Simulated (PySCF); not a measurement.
# Si2H5F: NMR shifts at several levels of theory

How much do the NMR shifts of Si2H5F (`F[SiH2][SiH3]`) depend on the level of theory, and what does each level cost?

Programs: PySCF 2.14.0, with density-fitted response routines of our own. Each step states its level of theory. These are calculated values for one molecule in the gas phase, unless marked as measured. Atoms are numbered from 0 throughout.

## Step 1: The molecule as given

8 atoms, charge 0, multiplicity 1; geometry from: GFN2-xTB. The atoms were then displaced at random by about 0.01 Å, so the start is not that level's minimum.

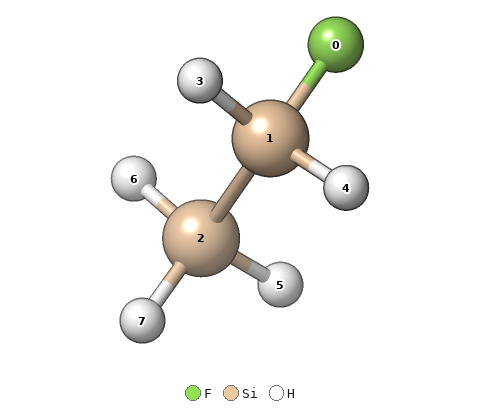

As it starts; fluorine green, silicon light orange, hydrogen white, atoms numbered; sticks join atoms by distance.

## Step 2: Relaxing the molecule at PBE0-D3(BJ)/def2-SVP

What the job is given:

```
{"job": {"xc": "PBE0", "basis": "def2-SVP", "d3": "d3bj", "grid": 1, "shake": 0.01, "kind": "geom"}, "charge": 0, "multiplicity": 1}
F      1.866920     0.108750     1.210160
Si     1.103520    -0.073060    -0.220910
Si    -1.184310     0.056070     0.114160
H      1.668440    -1.355840    -0.663820
H      1.707400     0.979030    -1.042990
H     -1.594920     1.357360     0.661900
H     -1.654590    -0.971360     1.041770
H     -1.857330    -0.120080    -1.152730
```

Launch:

```sh
OMP_NUM_THREADS=1 python probes_run.py task.json out
```

The driver reads the jobs from task.json and runs them one after another.

Standard output:

```text
step   0  E = -681.25983340  max force = 0.017916
step   1  E = -681.26441758  max force = 0.014132
step   2  E = -681.26588239  max force = 0.002681
step   3  E = -681.26591014  max force = 0.000696
step   4  E = -681.26591708  max force = 0.000342
optimisation converged
```

It took 14 s on 1 thread of Arm Neoverse N1, shared host; peak memory 0.32 GiB.

The steps of the relaxation:

```
step  energy from step 0 (eV)  largest force component (eV/Å)
   0                   0.0000                          0.9213
   1                  -0.1247                          0.7267
   2                  -0.1646                          0.1379
   3                  -0.1654                          0.0358
   4                  -0.1655                          0.0176
```

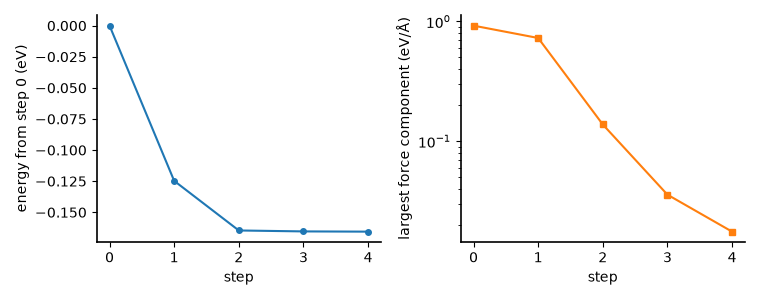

Energy and force, step by step.

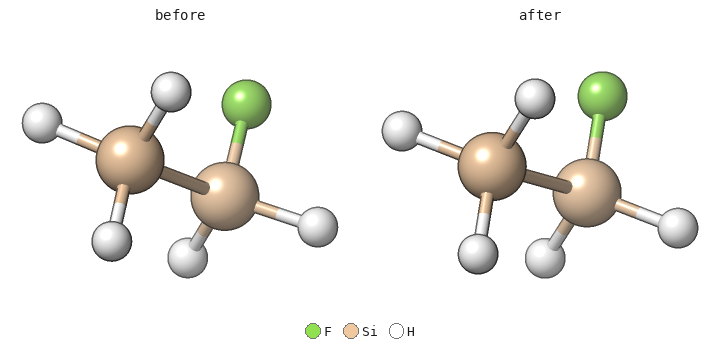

The geometry before (left) and after (right).

Close pairs (by a distance rule), those that changed most:

```
   bond  before (Å)  after (Å)  change (Å)
 Si2–H7       1.445      1.496      +0.051
 Si2–H6       1.462      1.494      +0.032
 Si1–H4       1.465      1.493      +0.027
Si1–Si2       2.316      2.342      +0.026
 Si2–H5       1.470      1.494      +0.024
 Si1–H3       1.470      1.493      +0.023
 F0–Si1       1.632      1.633      +0.001
```

The next job starts from the end point, and lists it.

```
                         at the end point                 value
  point group (found at 0.08 Å tolerance)                    Cs
rotational constants (GHz, main isotopes)  15.274, 3.323, 2.918
                        dipole moment (D)                  1.39
```

## Step 3: NMR shieldings: PBE0/pcSseg-2

What the job is given:

```
{"job": {"kind": "nmr", "xc": "PBE0", "basis": "pcSseg-2", "pop": false}, "charge": 0, "multiplicity": 1}
F      2.054462     0.290615     1.287154
Si     1.415733     0.082213    -0.201088
Si    -0.917600     0.177638    -0.019439
H      1.871363    -1.240633    -0.722132
H      1.941173     1.163224    -1.086530
H     -1.338961     1.510982     0.506772
H     -1.405212    -0.892846     0.901840
H     -1.521394    -0.027732    -1.372895
```

With the program's defaults for keys left out, this is: GIAO PBE0/pcSseg-2 NMR shielding, non-relativistic, gas phase.

Standard output:

```text
coarse grid: 7440 points
cycle   1  E = -681.5560101093  dE = -1.581e-01  |g| = 5.455e-01  |ddm| = 1.990e+00
cycle   2  E = -681.4721260656  dE =  8.388e-02  |g| = 9.292e-01  |ddm| = 6.785e-01
cycle   3  E = -681.6029643786  dE = -1.308e-01  |g| = 3.475e-02  |ddm| = 4.502e-01
cycle   4  E = -681.6031163064  dE = -1.519e-04  |g| = 1.172e-02  |ddm| = 3.144e-02
cycle   5  E = -681.6031398777  dE = -2.357e-05  |g| = 2.022e-03  |ddm| = 1.062e-02
cycle   6  E = -681.6031409905  dE = -1.113e-06  |g| = 2.592e-04  |ddm| = 2.264e-03
final grid: 62320 points
cycle   7  E = -681.6089369905  dE = -2.820e-05  |g| = 2.067e-03  |ddm| = 1.363e-02
cycle   8  E = -681.6089368118  dE =  1.786e-07  |g| = 1.966e-03  |ddm| = 1.535e-03
cycle   9  E = -681.6089372856  dE = -4.738e-07  |g| = 6.257e-04  |ddm| = 9.964e-04
cycle  10  E = -681.6089373396  dE = -5.391e-08  |g| = 4.659e-05  |ddm| = 2.557e-04
cycle  11  E = -681.6089373397  dE = -1.868e-10  |g| = 9.969e-06  |ddm| = 3.552e-05
converged SCF energy = -681.6089373397

GIAO shielding tensors (ppm)
atom      isotropic    diamagn.    paramagn.     s11        s22        s33       span
  0 F      415.216     466.652     -51.436    373.632    418.142    453.873     80.241
  1 Si     337.679     876.194    -538.516    249.402    314.843    448.790    199.388
  2 Si     453.690     879.868    -426.178    451.245    453.926    455.899      4.655
  3 H       25.513      28.234      -2.722     22.513     24.667     29.358      6.845
  4 H       25.513      28.053      -2.540     22.519     24.663     29.356      6.837
  5 H       27.556      28.721      -1.166     24.840     25.505     32.323      7.483
  6 H       27.554      28.869      -1.315     24.844     25.503     32.314      7.470
  7 H       27.851      28.792      -0.941     25.355     25.404     32.795      7.440
```

Run time: 19 s. Hardware: 1 thread of Arm Neoverse N1, shared host; peak memory 0.85 GiB.

The references, computed at this level on geometries of the same kind, shield at (ppm): 1H TMS 31.25, 29Si TMS 341.3, 19F CFCl3 175.8. Their shielding less the atom's gives the shift. The references are single molecules in the gas phase, so shifts against H2O, NH3, PH3, H3PO4 or CFCl3 are not on the usual liquid scales and can be off by tens of ppm. Atoms listed in one row are averaged.

```
     atoms                            environment  σ (ppm)  δ (ppm)
    H3, H4  hydrogen on a silicon bonded to F, Si    25.51     5.73
H5, H6, H7     hydrogen on a silicon bonded to Si    27.65     3.59
        F0                  fluorine bonded to Si    415.2   -239.4
       Si1           silicon bonded to F, Si, 2 H    337.7      3.6
       Si2              silicon bonded to Si, 3 H    453.7   -112.4
```

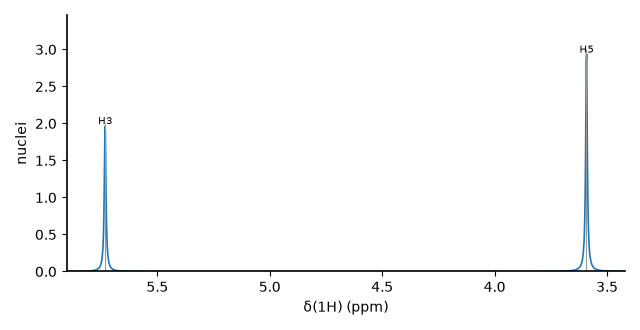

1H lines at the computed shifts, without couplings. Lines are broadened to a width of 0.01 ppm (Lorentzian).

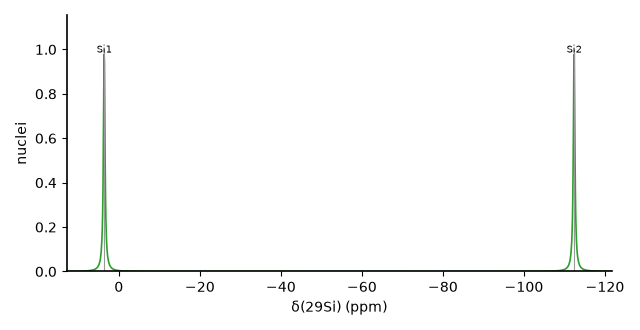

29Si lines at the computed shifts, without couplings. Lines are broadened to a width of 0.46 ppm (Lorentzian).

## Step 4: NMR shieldings: mPW1PW91/pcSseg-2

Same as in step 3 but for these lines:

```diff
@@ -1,2 +1,2 @@
-{"job": {"kind": "nmr", "xc": "PBE0", "basis": "pcSseg-2", "pop": false}, "charge": 0, "multiplicity": 1}
+{"job": {"kind": "nmr", "xc": "mPW1PW91", "basis": "pcSseg-2", "pop": false}, "charge": 0, "multiplicity": 1}
 F      2.054462     0.290615     1.287154
```

Method: GIAO mPW1PW91/pcSseg-2 NMR shielding, non-relativistic, gas phase.

Standard output:

```text
coarse grid: 7440 points
cycle   1  E = -681.9003617311  dE = -1.588e-01  |g| = 5.587e-01  |ddm| = 1.988e+00
cycle   2  E = -681.8121617720  dE =  8.820e-02  |g| = 9.537e-01  |ddm| = 6.922e-01
cycle   3  E = -681.9495333472  dE = -1.374e-01  |g| = 3.324e-02  |ddm| = 4.605e-01
cycle   4  E = -681.9496791560  dE = -1.458e-04  |g| = 1.216e-02  |ddm| = 3.204e-02
cycle   5  E = -681.9497047457  dE = -2.559e-05  |g| = 1.908e-03  |ddm| = 1.079e-02
cycle   6  E = -681.9497057118  dE = -9.661e-07  |g| = 2.697e-04  |ddm| = 2.140e-03
final grid: 62320 points
cycle   7  E = -681.9537335708  dE = -2.330e-05  |g| = 1.622e-03  |ddm| = 1.543e-02
cycle   8  E = -681.9537333569  dE =  2.139e-07  |g| = 1.924e-03  |ddm| = 1.581e-03
cycle   9  E = -681.9537338814  dE = -5.244e-07  |g| = 3.213e-04  |ddm| = 8.986e-04
cycle  10  E = -681.9537338955  dE = -1.407e-08  |g| = 4.745e-05  |ddm| = 1.761e-04
cycle  11  E = -681.9537338962  dE = -7.195e-10  |g| = 1.173e-05  |ddm| = 5.940e-05
converged SCF energy = -681.9537338962

GIAO shielding tensors (ppm)
atom      isotropic    diamagn.    paramagn.     s11        s22        s33       span
  0 F      414.801     466.738     -51.937    374.335    417.244    452.823     78.488
  1 Si     336.990     876.324    -539.334    249.718    315.163    446.089    196.372
  2 Si     451.019     879.975    -428.956    448.758    451.331    452.967      4.209
  3 H       25.610      28.314      -2.704     22.625     24.755     29.451      6.827
  4 H       25.611      28.128      -2.517     22.631     24.752     29.449      6.819
  5 H       27.620      28.797      -1.178     24.920     25.585     32.354      7.434
  6 H       27.618      28.949      -1.332     24.924     25.583     32.345      7.421
  7 H       27.913      28.872      -0.958     25.437     25.480     32.822      7.385
```

Wall time 19 s (1 thread of Arm Neoverse N1, shared host); peak memory 0.87 GiB.

In short: δ F0 -237.6, Si1 3.0, Si2 -111.0, H3 5.68, H5 3.58 ppm (means over like atoms).

## Step 5: Nuclear shieldings: WP04/pcSseg-2

Same as in step 4 but for these lines:

```diff
@@ -1,2 +1,2 @@
-{"job": {"kind": "nmr", "xc": "mPW1PW91", "basis": "pcSseg-2", "pop": false}, "charge": 0, "multiplicity": 1}
+{"job": {"kind": "nmr", "xc": "WP04", "basis": "pcSseg-2", "pop": false}, "charge": 0, "multiplicity": 1}
 F      2.054462     0.290615     1.287154
```

With the program's defaults for keys left out, this is: GIAO WP04/pcSseg-2 NMR shielding, non-relativistic, gas phase.

Standard output:

```text
coarse grid: 7440 points
cycle   1  E = -690.2157484789  dE = -1.405e-01  |g| = 8.703e-01  |ddm| = 2.004e+00
cycle   2  E = -689.8774812557  dE =  3.383e-01  |g| = 1.694e+00  |ddm| = 1.150e+00
cycle   3  E = -690.3228748813  dE = -4.454e-01  |g| = 8.855e-02  |ddm| = 8.948e-01
cycle   4  E = -690.3242670305  dE = -1.392e-03  |g| = 2.267e-02  |ddm| = 6.972e-02
cycle   5  E = -690.3243421744  dE = -7.514e-05  |g| = 5.471e-03  |ddm| = 1.984e-02
cycle   6  E = -690.3243476573  dE = -5.483e-06  |g| = 1.310e-03  |ddm| = 5.043e-03
final grid: 62320 points
cycle   7  E = -690.3281392130  dE = -2.964e-05  |g| = 2.747e-03  |ddm| = 1.695e-02
cycle   8  E = -690.3281388101  dE =  4.029e-07  |g| = 3.030e-03  |ddm| = 3.590e-03
cycle   9  E = -690.3281401667  dE = -1.357e-06  |g| = 8.109e-04  |ddm| = 1.790e-03
cycle  10  E = -690.3281402529  dE = -8.621e-08  |g| = 1.444e-04  |ddm| = 3.911e-04
cycle  11  E = -690.3281402568  dE = -3.868e-09  |g| = 1.972e-05  |ddm| = 1.296e-04
cycle  12  E = -690.3281402569  dE = -8.959e-11  |g| = 2.505e-06  |ddm| = 1.858e-05
converged SCF energy = -690.3281402569

GIAO shielding tensors (ppm)
atom      isotropic    diamagn.    paramagn.     s11        s22        s33       span
  0 F      409.269     470.540     -61.271    382.643    409.014    436.150     53.507
  1 Si     332.995     878.473    -545.479    256.650    322.798    419.536    162.886
  2 Si     422.883     881.833    -458.950    421.139    421.746    425.764      4.625
  3 H       26.705      29.216      -2.510     23.864     25.750     30.502      6.638
  4 H       26.706      28.964      -2.258     23.869     25.748     30.501      6.632
  5 H       28.387      29.690      -1.303     25.905     26.527     32.730      6.824
  6 H       28.385      29.910      -1.524     25.908     26.527     32.721      6.813
  7 H       28.638      29.783      -1.144     26.378     26.396     33.141      6.763
```

Run time: 20 s. Hardware: 1 thread of Arm Neoverse N1, shared host; peak memory 0.87 GiB.

In short: δ F0 -231.9, Si1 -5.0, Si2 -94.9, H3 4.91, H5 3.14 ppm (means over like atoms).

## Step 6: Nuclear shieldings: B97-2/pcSseg-2

Same as in step 5 but for these lines:

```diff
@@ -1,2 +1,2 @@
-{"job": {"kind": "nmr", "xc": "WP04", "basis": "pcSseg-2", "pop": false}, "charge": 0, "multiplicity": 1}
+{"job": {"kind": "nmr", "xc": "B97-2", "basis": "pcSseg-2", "pop": false}, "charge": 0, "multiplicity": 1}
 F      2.054462     0.290615     1.287154
```

Level: GIAO B97-2/pcSseg-2 NMR shielding, non-relativistic, gas phase.

Standard output:

```text
coarse grid: 7440 points
cycle   1  E = -681.8972272697  dE = -1.536e-01  |g| = 5.788e-01  |ddm| = 1.999e+00
cycle   2  E = -681.7885915490  dE =  1.086e-01  |g| = 1.027e+00  |ddm| = 7.494e-01
cycle   3  E = -681.9502209465  dE = -1.616e-01  |g| = 3.048e-02  |ddm| = 5.140e-01
cycle   4  E = -681.9503681676  dE = -1.472e-04  |g| = 1.363e-02  |ddm| = 3.484e-02
cycle   5  E = -681.9504047809  dE = -3.661e-05  |g| = 1.989e-03  |ddm| = 1.239e-02
cycle   6  E = -681.9504057645  dE = -9.836e-07  |g| = 2.864e-04  |ddm| = 2.097e-03
final grid: 62320 points
cycle   7  E = -681.9521498630  dE = -3.413e-05  |g| = 9.281e-03  |ddm| = 1.919e-02
cycle   8  E = -681.9521357359  dE =  1.413e-05  |g| = 1.309e-02  |ddm| = 8.290e-03
cycle   9  E = -681.9521599357  dE = -2.420e-05  |g| = 1.130e-03  |ddm| = 5.585e-03
cycle  10  E = -681.9521600785  dE = -1.428e-07  |g| = 5.139e-05  |ddm| = 4.310e-04
cycle  11  E = -681.9521600788  dE = -3.322e-10  |g| = 1.591e-05  |ddm| = 4.541e-05
converged SCF energy = -681.9521600788

GIAO shielding tensors (ppm)
atom      isotropic    diamagn.    paramagn.     s11        s22        s33       span
  0 F      414.614     467.073     -52.459    376.088    416.656    451.098     75.010
  1 Si     347.165     876.441    -529.275    262.993    326.610    451.893    188.900
  2 Si     456.109     880.090    -423.981    454.309    456.225    457.795      3.486
  3 H       25.757      28.454      -2.698     22.781     24.894     29.595      6.814
  4 H       25.757      28.259      -2.502     22.787     24.891     29.593      6.806
  5 H       27.737      28.947      -1.211     25.074     25.724     32.412      7.337
  6 H       27.735      29.108      -1.374     25.078     25.723     32.403      7.325
  7 H       28.022      29.019      -0.997     25.577     25.622     32.868      7.291
```

Run time: 19 s. Hardware: 1 thread of Arm Neoverse N1, shared host; peak memory 0.87 GiB.

Key values: δ F0 -237.2, Si1 0.4, Si2 -108.5, H3 5.60, H5 3.53 ppm (means over like atoms).

## Step 7: NMR shieldings: BHandHLYP/pcSseg-2

Same as in step 6 but for these lines:

```diff
@@ -1,2 +1,2 @@
-{"job": {"kind": "nmr", "xc": "B97-2", "basis": "pcSseg-2", "pop": false}, "charge": 0, "multiplicity": 1}
+{"job": {"kind": "nmr", "xc": "BHandHLYP", "basis": "pcSseg-2", "pop": false}, "charge": 0, "multiplicity": 1}
 F      2.054462     0.290615     1.287154
```

Method: GIAO BHandHLYP/pcSseg-2 NMR shielding, non-relativistic, gas phase.

Standard output:

```text
coarse grid: 7440 points
cycle   1  E = -681.8636809947  dE = -2.156e-01  |g| = 5.439e-01  |ddm| = 1.949e+00
cycle   2  E = -681.8492399715  dE =  1.444e-02  |g| = 6.810e-01  |ddm| = 5.262e-01
cycle   3  E = -681.9165599905  dE = -6.732e-02  |g| = 3.058e-02  |ddm| = 2.867e-01
cycle   4  E = -681.9167832462  dE = -2.233e-04  |g| = 1.179e-02  |ddm| = 4.336e-02
cycle   5  E = -681.9168109298  dE = -2.768e-05  |g| = 1.249e-03  |ddm| = 9.436e-03
cycle   6  E = -681.9168112939  dE = -3.641e-07  |g| = 2.317e-04  |ddm| = 1.257e-03
final grid: 62320 points
cycle   7  E = -681.9187352535  dE = -6.686e-06  |g| = 9.756e-04  |ddm| = 7.009e-03
cycle   8  E = -681.9187353203  dE = -6.688e-08  |g| = 5.642e-04  |ddm| = 8.950e-04
cycle   9  E = -681.9187353570  dE = -3.661e-08  |g| = 1.925e-04  |ddm| = 3.406e-04
cycle  10  E = -681.9187353619  dE = -4.920e-09  |g| = 4.444e-05  |ddm| = 8.403e-05
cycle  11  E = -681.9187353622  dE = -2.829e-10  |g| = 3.395e-06  |ddm| = 2.706e-05
converged SCF energy = -681.9187353622

GIAO shielding tensors (ppm)
atom      isotropic    diamagn.    paramagn.     s11        s22        s33       span
  0 F      419.016     468.001     -48.986    385.474    418.348    453.224     67.750
  1 Si     347.964     874.882    -526.918    265.927    332.195    445.770    179.843
  2 Si     451.745     878.331    -426.586    449.714    452.350    453.171      3.458
  3 H       26.062      28.453      -2.391     23.124     25.115     29.948      6.824
  4 H       26.063      28.270      -2.207     23.130     25.112     29.947      6.817
  5 H       27.874      28.870      -0.996     25.176     25.852     32.593      7.417
  6 H       27.871      29.020      -1.149     25.179     25.851     32.584      7.405
  7 H       28.167      28.955      -0.788     25.707     25.749     33.045      7.338
```

It took 19 s on 1 thread of Arm Neoverse N1, shared host; peak memory 0.87 GiB.

In short: δ F0 -217.0, Si1 -2.2, Si2 -106.0, H3 5.39, H5 3.48 ppm (means over like atoms).

## Step 8: NMR shieldings: CAM-B3LYP/pcSseg-2

Same as in step 7 but for these lines:

```diff
@@ -1,2 +1,2 @@
-{"job": {"kind": "nmr", "xc": "BHandHLYP", "basis": "pcSseg-2", "pop": false}, "charge": 0, "multiplicity": 1}
+{"job": {"kind": "nmr", "xc": "CAM-B3LYP", "basis": "pcSseg-2", "pop": false}, "charge": 0, "multiplicity": 1}
 F      2.054462     0.290615     1.287154
```

Method: GIAO CAM-B3LYP/pcSseg-2 NMR shielding, non-relativistic, gas phase.

Standard output:

```text
coarse grid: 7440 points
cycle   1  E = -681.8878824400  dE = -2.058e-01  |g| = 5.796e-01  |ddm| = 1.954e+00
cycle   2  E = -681.8466267326  dE =  4.126e-02  |g| = 8.347e-01  |ddm| = 5.973e-01
cycle   3  E = -681.9450792041  dE = -9.845e-02  |g| = 3.554e-02  |ddm| = 3.427e-01
cycle   4  E = -681.9453391962  dE = -2.600e-04  |g| = 1.350e-02  |ddm| = 4.581e-02
cycle   5  E = -681.9453735898  dE = -3.439e-05  |g| = 1.391e-03  |ddm| = 1.175e-02
cycle   6  E = -681.9453741485  dE = -5.588e-07  |g| = 3.201e-04  |ddm| = 1.940e-03
final grid: 62320 points
cycle   7  E = -681.9478220432  dE = -1.194e-05  |g| = 1.263e-03  |ddm| = 8.532e-03
cycle   8  E = -681.9478221536  dE = -1.104e-07  |g| = 5.427e-04  |ddm| = 1.066e-03
cycle   9  E = -681.9478221812  dE = -2.762e-08  |g| = 8.465e-05  |ddm| = 3.416e-04
cycle  10  E = -681.9478221820  dE = -7.066e-10  |g| = 5.304e-05  |ddm| = 6.350e-05
cycle  11  E = -681.9478221823  dE = -3.810e-10  |g| = 6.405e-06  |ddm| = 2.238e-05
converged SCF energy = -681.9478221823

GIAO shielding tensors (ppm)
atom      isotropic    diamagn.    paramagn.     s11        s22        s33       span
  0 F      415.214     467.402     -52.188    376.111    416.926    452.603     76.492
  1 Si     325.875     875.662    -549.787    235.671    304.521    437.433    201.762
  2 Si     441.571     879.139    -437.567    438.322    442.531    443.860      5.538
  3 H       25.731      28.271      -2.540     22.795     24.868     29.529      6.734
  4 H       25.731      28.100      -2.369     22.801     24.865     29.527      6.726
  5 H       27.706      28.704      -0.997     25.033     25.701     32.385      7.352
  6 H       27.704      28.842      -1.137     25.037     25.700     32.376      7.339
  7 H       28.001      28.776      -0.775     25.544     25.612     32.848      7.303
```

It took 26 s on 1 thread of Arm Neoverse N1, shared host; peak memory 0.91 GiB.

This run: δ F0 -229.2, Si1 3.1, Si2 -112.6, H3 5.61, H5 3.53 ppm (means over like atoms).

## Step 9: Shielding tensors: wB97X-D/pcSseg-2

Same as in step 8 but for these lines:

```diff
@@ -1,2 +1,2 @@
-{"job": {"kind": "nmr", "xc": "CAM-B3LYP", "basis": "pcSseg-2", "pop": false}, "charge": 0, "multiplicity": 1}
+{"job": {"kind": "nmr", "xc": "wB97X-D", "basis": "pcSseg-2", "pop": false}, "charge": 0, "multiplicity": 1}
 F      2.054462     0.290615     1.287154
```

Method: GIAO wB97X-D/pcSseg-2 NMR shielding, non-relativistic, gas phase.

Standard output:

```text
coarse grid: 7440 points
cycle   1  E = -681.8529170451  dE = -2.248e-01  |g| = 5.783e-01  |ddm| = 1.963e+00
cycle   2  E = -681.8345902197  dE =  1.833e-02  |g| = 7.470e-01  |ddm| = 5.543e-01
cycle   3  E = -681.9122341674  dE = -7.764e-02  |g| = 3.328e-02  |ddm| = 2.917e-01
cycle   4  E = -681.9125618898  dE = -3.277e-04  |g| = 1.359e-02  |ddm| = 5.014e-02
cycle   5  E = -681.9126056428  dE = -4.375e-05  |g| = 2.148e-03  |ddm| = 1.511e-02
cycle   6  E = -681.9126074752  dE = -1.832e-06  |g| = 4.844e-04  |ddm| = 3.873e-03
final grid: 62320 points
cycle   7  E = -681.9229625448  dE = -5.673e-05  |g| = 6.384e-03  |ddm| = 1.989e-02
cycle   8  E = -681.9229613412  dE =  1.204e-06  |g| = 7.344e-03  |ddm| = 5.156e-03
cycle   9  E = -681.9229681995  dE = -6.858e-06  |g| = 4.465e-04  |ddm| = 2.457e-03
cycle  10  E = -681.9229682296  dE = -3.013e-08  |g| = 1.318e-04  |ddm| = 3.809e-04
cycle  11  E = -681.9229682339  dE = -4.233e-09  |g| = 1.499e-05  |ddm| = 1.436e-04
cycle  12  E = -681.9229682340  dE = -1.685e-10  |g| = 4.125e-06  |ddm| = 3.715e-05
converged SCF energy = -681.9229682340

GIAO shielding tensors (ppm)
atom      isotropic    diamagn.    paramagn.     s11        s22        s33       span
  0 F      416.553     466.574     -50.020    376.224    418.524    454.913     78.689
  1 Si     338.607     876.049    -537.442    251.412    316.387    448.022    196.610
  2 Si     452.075     879.645    -427.570    450.439    451.767    454.019      3.580
  3 H       25.740      28.356      -2.615     22.792     24.848     29.581      6.789
  4 H       25.741      28.171      -2.430     22.798     24.846     29.580      6.782
  5 H       27.686      28.781      -1.095     24.972     25.651     32.436      7.465
  6 H       27.685      28.934      -1.250     24.975     25.650     32.428      7.453
  7 H       27.976      28.865      -0.889     25.495     25.529     32.902      7.406
```

It took 26 s on 1 thread of Arm Neoverse N1, shared host; peak memory 0.9 GiB.

In short: δ F0 -230.1, Si1 2.1, Si2 -111.4, H3 5.62, H5 3.57 ppm (means over like atoms).

(Continued in part 2 of 2.)
